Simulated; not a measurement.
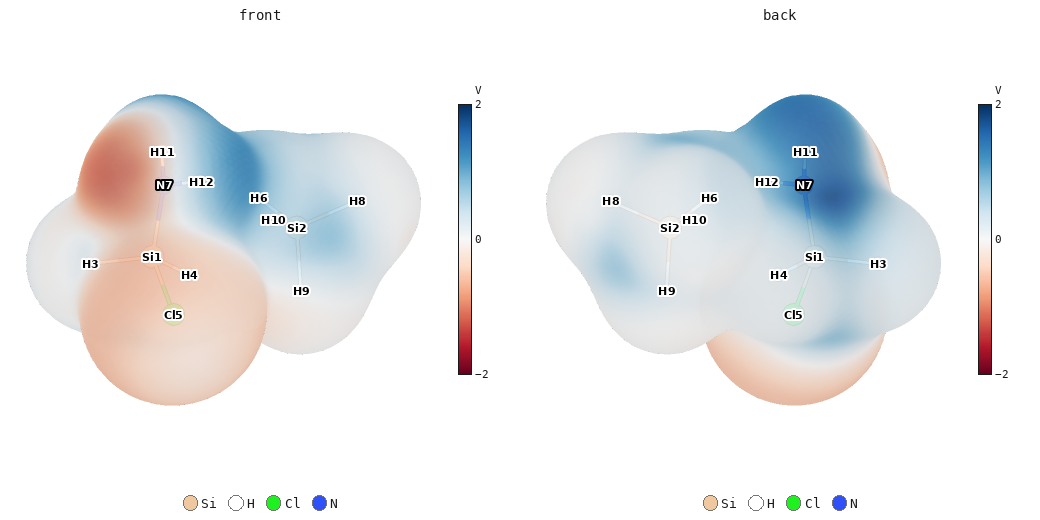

Figure. ClH4NSi···SiH4. The molecular electrostatic potential painted on the density surface at 0.001 e/bohr³, seen from the front and from behind; the colour scale runs from red (negative) to blue (positive).

Not at a stationary point (largest force 1.2 eV/Å).

Computed with UKS B3LYP-D4/cc-pVDZ.

The calculation's input:

```
crystal:
  periodic: [false, false, false]
  atoms:
    - { symbol: Si, position_ang: [-1.195, 0.164, -0.2949] }
    - { symbol: Si, position_ang: [0.6279, -1.2529, 0.8886] }
    - { symbol: H, position_ang: [-1.548, 0.2312, -1.7151] }
    - { symbol: H, position_ang: [-2.2797, -0.7423, 0.173] }
    - { symbol: Cl, position_ang: [-1.7422, 1.8292, 0.7548] }
    - { symbol: H, position_ang: [1.0989, 0.2744, -0.095] }
    - { symbol: "N", position_ang: [0.5651, 1.214, -0.876] }
    - { symbol: H, position_ang: [1.6785, -0.7528, 1.7985] }
    - { symbol: H, position_ang: [-0.1628, -2.1341, 1.7438] }
    - { symbol: H, position_ang: [1.321, -2.1539, -0.0453] }
    - { symbol: H, position_ang: [0.9193, 1.177, -1.8252] }
    - { symbol: H, position_ang: [0.717, 2.1462, -0.5072] }
magnetization:
  spin_polarized: true
basis:
  gaussian: { orbitals: cc-pVDZ }
hamiltonian:
  xc: b3lyp
  dispersion: d4
relax:
  f_tol: 0.15
  max_steps: 25
  restrain:
    - { distance: [0, 6], at: 1.82, k: 30.0 }
    - { distance: [5, 1], at: 1.42, k: 30.0 }
    - { distance: [0, 1], at: 3.52, k: 30.0 }
    - { distance: [5, 6], at: 2.32, k: 30.0 }
output:
  orbitals: {}
```

Run with:

```sh
dft run input.yaml --threads 4 --pin off --max-ram 5120MiB --backend cpu --events-out ev --progress --plain --runs-dir out
```

The fields are those of the run's last geometry, not of the input's.

Question: Which sites attract a positive test charge, and which a negative one?

Answer: A positive charge is drawn to the negative regions and a negative charge to the positive ones. The most negative region (about −1.1 V) lies over N7, the most positive (about +1.6 V) over Si1 and H11. N7 is a likely acceptor of a hydrogen bond.

Cost: the B3LYP-D4/cc-pVDZ relaxation behind this (12 atoms in its input) needed 68 s of wall time on 4 threads of Arm Neoverse N1, with a peak memory of 0.37 GiB. The host was shared, so the time is rough. The program was a development build.
